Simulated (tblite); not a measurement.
## Geometry relaxation of C$_{3}$H$_{20}$O$_{4}$Si$_{6}$ (part 1 of 3)

The run: geometry relaxation of C$_{3}$H$_{20}$O$_{4}$Si$_{6}$. Method and program: GFN2-xTB geometry optimisation, gas phase (tblite 0.8.0).

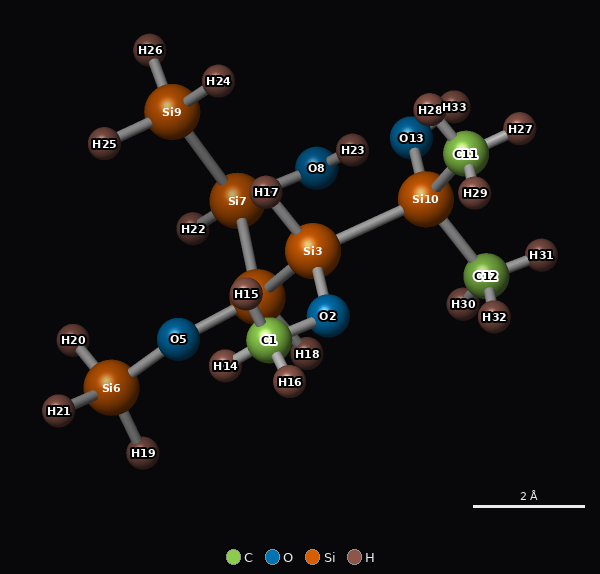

*The structure as given in the input (ball-and-stick view, seen at a tilt; atoms are numbered from 1 in the order of the input).*

Bond lengths as drawn: C–H 1.09 to 1.11 Å, C–O 1.43 Å, C–Si 1.86 Å, H–O 0.98 Å, H–Si 1.47 to 1.50 Å, O–Si 1.65 to 1.68 Å and Si–Si 2.31 to 2.35 Å.

Input file:
```
{"job": {"xc": "GFN2-xTB", "basis": "xTB", "kind": "relax"}, "charge": 0, "multiplicity": 1}
C      1.304800    -1.457500     2.929900
O      1.697600    -1.056600     1.617800
Si     0.742200    -0.016600     0.767100
Si    -1.063700    -1.090500    -0.220300
O     -1.953900    -1.872300     0.968600
Si    -3.270900    -2.871900     1.101100
Si    -2.340000     0.475300    -1.354300
O     -1.525300     1.065700    -2.678300
Si    -2.845400     2.142200     0.161100
Si     1.986300     0.938900    -0.982500
C      3.334200     1.948100    -0.189800
C      2.719500    -0.455500    -1.977700
O      0.991500     1.905500    -1.925000
H      0.360000    -2.016400     2.900500
H      1.198700    -0.580100     3.597900
H      2.065400    -2.111400     3.354100
H      0.261700     1.067100     1.677900
H     -0.561800    -2.129700    -1.166100
H     -3.050800    -4.094400     0.306000
H     -4.462800    -2.151000     0.624200
H     -3.451700    -3.223800     2.534600
H     -3.589000    -0.182600    -1.824300
H     -0.655300     1.489200    -2.506300
H     -1.611700     2.845600     0.560500
H     -3.482500     1.577300     1.380700
H     -3.787400     3.140100    -0.434500
H      3.974000     2.419000    -0.947600
H      2.916900     2.749900     0.434800
H      3.977300     1.328900     0.445200
H      1.945300    -1.067800    -2.428800
H      3.359100    -0.060900    -2.785300
H      3.342400    -1.099000    -1.352900
H      1.458100     2.477100    -2.576600
```

The first line tells a small driver script what to run in tblite; the rest is the geometry in Å.

Machine: 1 CPU thread, shared host.

Command:
```bash
OMP_NUM_THREADS=1 python <driver script> task.json out
```

The program's output:
```
step      E/eV     max force
  0   -1182.60113    1.728
  1   -1182.74370    0.804
  2   -1182.81819    0.494
  3   -1182.87530    0.612
  4   -1182.92493    0.648
  5   -1182.95811    0.392
  6   -1182.98906    0.342
  7   -1183.02475    0.530
  8   -1183.06069    0.536
  9   -1183.08905    0.356
 10   -1183.10712    0.230
 11   -1183.11750    0.206
 12   -1183.12781    0.299
 13   -1183.14008    0.288
 14   -1183.15180    0.211
 15   -1183.16247    0.183
 16   -1183.17139    0.202
 17   -1183.17817    0.202
 18   -1183.18348    0.128
 19   -1183.18797    0.165
 20   -1183.19264    0.173
 21   -1183.19802    0.166
 22   -1183.20318    0.152
 23   -1183.20722    0.118
 24   -1183.21034    0.114
 25   -1183.21294    0.114
 26   -1183.21520    0.089
 27   -1183.21722    0.113
 28   -1183.21923    0.131
 29   -1183.22159    0.105
 30   -1183.22430    0.113
 31   -1183.22692    0.102
 32   -1183.22922    0.132
 33   -1183.23147    0.160
 34   -1183.23405    0.142
 35   -1183.23695    0.125
 36   -1183.23957    0.121
 37   -1183.24146    0.098
 38   -1183.24285    0.096
 39   -1183.24419    0.087
 40   -1183.24580    0.106
 41   -1183.24762    0.124
 42   -1183.24940    0.089
 43   -1183.25107    0.083
 44   -1183.25278    0.074
 45   -1183.25462    0.115
 46   -1183.25649    0.115
 47   -1183.25815    0.086
 48   -1183.25957    0.095
 49   -1183.26098    0.100
 50   -1183.26260    0.139
 51   -1183.26422    0.119
 52   -1183.26555    0.073
 53   -1183.26667    0.069
 54   -1183.26789    0.090
 55   -1183.26946    0.125
 56   -1183.27143    0.121
 57   -1183.27358    0.094
 58   -1183.27572    0.097
 59   -1183.27775    0.119
 60   -1183.27961    0.115
 61   -1183.28128    0.117
 62   -1183.28293    0.101
 63   -1183.28476    0.086
 64   -1183.28673    0.085
 65   -1183.28865    0.090
 66   -1183.29043    0.113
 67   -1183.29224    0.104
 68   -1183.29422    0.101
 69   -1183.29609    0.096
 70   -1183.29765    0.082
 71   -1183.29922    0.090
 72   -1183.30126    0.117
 73   -1183.30382    0.134
 74   -1183.30608    0.112
 75   -1183.30743    0.083
 76   -1183.30843    0.069
 77   -1183.30950    0.068
 78   -1183.31128    0.071
 79   -1183.31238    0.058
 80   -1183.31345    0.065
 81   -1183.31439    0.064
 82   -1183.31557    0.081
 83   -1183.31672    0.078
 84   -1183.31773    0.062
 85   -1183.31862    0.061
 86   -1183.31953    0.062
 87   -1183.32047    0.079
 88   -1183.32136    0.058
 89   -1183.32218    0.061
 90   -1183.32300    0.060
 91   -1183.32384    0.082
 92   -1183.32461    0.081
 93   -1183.32529    0.061
 94   -1183.32594    0.070
 95   -1183.32669    0.069
 96   -1183.32750    0.088
 97   -1183.32825    0.067
 98   -1183.32880    0.037
 99   -1183.32880    0.037
100   -1183.32903    0.030
101   -1183.32951    0.032
102   -1183.32968    0.033
103   -1183.33006    0.029
104   -1183.33029    0.033
105   -1183.33061    0.045
106   -1183.33092    0.042
107   -1183.33120    0.028
108   -1183.33141    0.026
109   -1183.33162    0.034
110   -1183.33189    0.047
111   -1183.33224    0.045
112   -1183.33259    0.039
113   -1183.33286    0.033
114   -1183.33307    0.028
115   -1183.33327    0.035
116   -1183.33349    0.030
117   -1183.33373    0.042
118   -1183.33401    0.049
119   -1183.33436    0.046
120   -1183.33475    0.041
121   -1183.33508    0.040
122   -1183.33531    0.044
123   -1183.33551    0.038
124   -1183.33572    0.029
125   -1183.33597    0.030
126   -1183.33625    0.050
127   -1183.33651    0.055
128   -1183.33676    0.042
129   -1183.33698    0.030
130   -1183.33716    0.026
131   -1183.33732    0.027
132   -1183.33749    0.026
133   -1183.33770    0.033
134   -1183.33793    0.035
135   -1183.33814    0.031
136   -1183.33830    0.030
137   -1183.33846    0.023
138   -1183.33865    0.036
139   -1183.33886    0.035
140   -1183.33906    0.029
141   -1183.33922    0.023
142   -1183.33938    0.025
143   -1183.33958    0.036
144   -1183.33982    0.036
145   -1183.34002    0.032
146   -1183.34016    0.021
147   -1183.34028    0.026
148   -1183.34043    0.036
149   -1183.34062    0.047
150   -1183.34082    0.045
151   -1183.34101    0.031
152   -1183.34118    0.028
153   -1183.34135    0.029
154   -1183.34155    0.040
155   -1183.34178    0.041
156   -1183.34203    0.038
157   -1183.34230    0.039
158   -1183.34258    0.040
159   -1183.34284    0.037
160   -1183.34306    0.032
161   -1183.34324    0.036
162   -1183.34344    0.029
163   -1183.34365    0.038
164   -1183.34386    0.035
165   -1183.34405    0.039
166   -1183.34422    0.036
167   -1183.34439    0.043
168   -1183.34459    0.042
169   -1183.34487    0.044
170   -1183.34505    0.043
171   -1183.34530    0.044
172   -1183.34555    0.045
173   -1183.34585    0.038
174   -1183.34618    0.037
175   -1183.34649    0.039
176   -1183.34675    0.038
177   -1183.34696    0.030
178   -1183.34709    0.055
179   -1183.34730    0.033
180   -1183.34758    0.046
181   -1183.34785    0.043
182   -1183.34807    0.033
183   -1183.34825    0.021
184   -1183.34839    0.022
185   -1183.34855    0.031
186   -1183.34873    0.030
187   -1183.34890    0.021
188   -1183.34902    0.020
189   -1183.34912    0.022
190   -1183.34923    0.025
191   -1183.34936    0.024
192   -1183.34949    0.021
193   -1183.34959    0.023
194   -1183.34968    0.028
195   -1183.34979    0.030
196   -1183.34991    0.024
197   -1183.34999    0.019
198   -1183.35006    0.018
199   -1183.35012    0.019
200   -1183.35024    0.029
201   -1183.35036    0.031
202   -1183.35047    0.021
203   -1183.35056    0.021
204   -1183.35065    0.021
205   -1183.35077    0.030
206   -1183.35091    0.029
207   -1183.35102    0.017
208   -1183.35111    0.019
209   -1183.35120    0.027
210   -1183.35133    0.029
211   -1183.35149    0.029
212   -1183.35163    0.020
213   -1183.35173    0.018
214   -1183.35181    0.024
215   -1183.35192    0.029
216   -1183.35203    0.026
217   -1183.35221    0.028
218   -1183.35248    0.030
219   -1183.35276    0.034
220   -1183.35298    0.039
221   -1183.35322    0.036
222   -1183.35343    0.031
223   -1183.35368    0.046
224   -1183.35403    0.051
225   -1183.35453    0.065
226   -1183.35456    0.099
227   -1183.35554    0.086
228   -1183.35599    0.062
229   -1183.35717    0.057
230   -1183.35749    0.046
231   -1183.35807    0.052
232   -1183.35834    0.038
233   -1183.35882    0.049
234   -1183.35938    0.060
235   -1183.35996    0.065
236   -1183.36041    0.044
237   -1183.36078    0.042
238   -1183.36120    0.041
239   -1183.36159    0.063
240   -1183.36203    0.064
241   -1183.36248    0.046
242   -1183.36293    0.038
243   -1183.36339    0.052
244   -1183.36385    0.059
245   -1183.36420    0.052
246   -1183.36440    0.033
247   -1183.36450    0.033
248   -1183.36462    0.039
249   -1183.36474    0.031
250   -1183.36502    0.032
251   -1183.36517    0.031
252   -1183.36542    0.037
253   -1183.36563    0.035
254   -1183.36587    0.035
255   -1183.36610    0.044
256   -1183.36634    0.036
257   -1183.36659    0.029
258   -1183.36685    0.030
259   -1183.36712    0.042
260   -1183.36738    0.040
261   -1183.36760    0.029
262   -1183.36778    0.029
263   -1183.36794    0.032
264   -1183.36811    0.031
265   -1183.36827    0.033
266   -1183.36840    0.036
267   -1183.36851    0.021
268   -1183.36860    0.021
269   -1183.36866    0.018
270   -1183.36875    0.025
271   -1183.36882    0.023
272   -1183.36890    0.018
273   -1183.36896    0.014
274   -1183.36903    0.019
275   -1183.36911    0.027
276   -1183.36920    0.025
277   -1183.36929    0.021
278   -1183.36937    0.016
279   -1183.36945    0.020
280   -1183.36953    0.024
281   -1183.36963    0.029
282   -1183.36973    0.025
283   -1183.36981    0.022
284   -1183.36989    0.022
285   -1183.36997    0.022
286   -1183.37006    0.024
287   -1183.37015    0.020
288   -1183.37024    0.022
289   -1183.37035    0.027
290   -1183.37045    0.025
291   -1183.37056    0.019
292   -1183.37065    0.016
293   -1183.37072    0.018
294   -1183.37079    0.022
295   -1183.37086    0.018
296   -1183.37093    0.018
297   -1183.37100    0.015
298   -1183.37105    0.018
299   -1183.37110    0.023
300   -1183.37115    0.021
301   -1183.37121    0.016
302   -1183.37127    0.014
303   -1183.37132    0.016
304   -1183.37137    0.013
305   -1183.37142    0.013
306   -1183.37147    0.018
307   -1183.37153    0.021
308   -1183.37158    0.016
309   -1183.37163    0.015
310   -1183.37167    0.013
311   -1183.37172    0.015
312   -1183.37175    0.012
313   -1183.37177    0.007
314   -1183.37179    0.011
315   -1183.37181    0.012
316   -1183.37184    0.011
317   -1183.37188    0.010
318   -1183.37192    0.013
319   -1183.37196    0.016
320   -1183.37200    0.019
321   -1183.37204    0.014
322   -1183.37207    0.009
323   -1183.37210    0.010
324   -1183.37213    0.016
325   -1183.37216    0.023
326   -1183.37222    0.029
327   -1183.37228    0.023
328   -1183.37233    0.010
329   -1183.37236    0.010
330   -1183.37239    0.010
331   -1183.37241    0.012
332   -1183.37243    0.011
333   -1183.37245    0.011
334   -1183.37247    0.011
335   -1183.37249    0.009
336   -1183.37251    0.010
337   -1183.37253    0.010
338   -1183.37255    0.007
339   -1183.37256    0.007
340   -1183.37257    0.010
341   -1183.37259    0.011
342   -1183.37260    0.013
343   -1183.37262    0.014
344   -1183.37264    0.013
345   -1183.37266    0.014
346   -1183.37267    0.014
347   -1183.37269    0.013
348   -1183.37271    0.012
349   -1183.37274    0.011
350   -1183.37276    0.010
351   -1183.37279    0.012
352   -1183.37282    0.013
353   -1183.37284    0.013
354   -1183.37286    0.013
355   -1183.37288    0.010
356   -1183.37290    0.009
357   -1183.37291    0.012
358   -1183.37293    0.012
359   -1183.37295    0.013
360   -1183.37297    0.013
361   -1183.37298    0.008
362   -1183.37300    0.009
363   -1183.37300    0.006
364   -1183.37301    0.011
365   -1183.37302    0.012
366   -1183.37304    0.010
367   -1183.37305    0.009
368   -1183.37307    0.008
369   -1183.37309    0.009
370   -1183.37310    0.011
371   -1183.37312    0.011
372   -1183.37314    0.007
373   -1183.37315    0.006
374   -1183.37316    0.007
375   -1183.37317    0.011
376   -1183.37318    0.009
377   -1183.37319    0.007
378   -1183.37320    0.005
379   -1183.37321    0.006
380   -1183.37321    0.006
381   -1183.37322    0.005
382   -1183.37323    0.004
383   -1183.37323    0.006
384   -1183.37324    0.007
385   -1183.37325    0.005
386   -1183.37325    0.005
387   -1183.37326    0.005
388   -1183.37327    0.005
389   -1183.37327    0.006
390   -1183.37328    0.005
391   -1183.37328    0.006
392   -1183.37329    0.005
393   -1183.37329    0.005
394   -1183.37330    0.005
395   -1183.37330    0.005
396   -1183.37331    0.007
397   -1183.37332    0.007
398   -1183.37332    0.005
399   -1183.37333    0.005
400   -1183.37333    0.005
401   -1183.37334    0.005
402   -1183.37335    0.006
403   -1183.37335    0.005
404   -1183.37336    0.006
405   -1183.37337    0.006
406   -1183.37338    0.006
407   -1183.37339    0.006
408   -1183.37340    0.005
409   -1183.37340    0.006
410   -1183.37341    0.008
411   -1183.37343    0.009
412   -1183.37344    0.008
413   -1183.37345    0.007
414   -1183.37345    0.005
415   -1183.37346    0.007
416   -1183.37347    0.007
417   -1183.37348    0.009
418   -1183.37349    0.011
419   -1183.37350    0.008
420   -1183.37352    0.009
421   -1183.37353    0.008
422   -1183.37354    0.007
423   -1183.37355    0.007
424   -1183.37356    0.008
425   -1183.37357    0.007
426   -1183.37359    0.009
427   -1183.37360    0.008
428   -1183.37361    0.008
429   -1183.37362    0.009
430   -1183.37363    0.008
431   -1183.37364    0.007
432   -1183.37365    0.005
433   -1183.37366    0.005
434   -1183.37367    0.009
435   -1183.37368    0.011
436   -1183.37369    0.011
437   -1183.37370    0.006
438   -1183.37371    0.009
439   -1183.37373    0.013
440   -1183.37374    0.015
441   -1183.37376    0.012
442   -1183.37378    0.012
443   -1183.37380    0.010
444   -1183.37382    0.012
445   -1183.37384    0.015
446   -1183.37386    0.016
447   -1183.37389    0.013
448   -1183.37391    0.011
449   -1183.37393    0.010
450   -1183.37395    0.010
451   -1183.37397    0.013
452   -1183.37399    0.012
453   -1183.37402    0.015
454   -1183.37404    0.012
455   -1183.37406    0.010
456   -1183.37408    0.011
457   -1183.37411    0.013
458   -1183.37414    0.014
459   -1183.37417    0.009
460   -1183.37419    0.011
461   -1183.37421    0.010
```

The GFN2-xTB geometry optimisation behind this (33 atoms in its input) took 16 s of wall time on one thread of Intel Xeon Platinum 8581C. The machine was shared, so the time is rough.
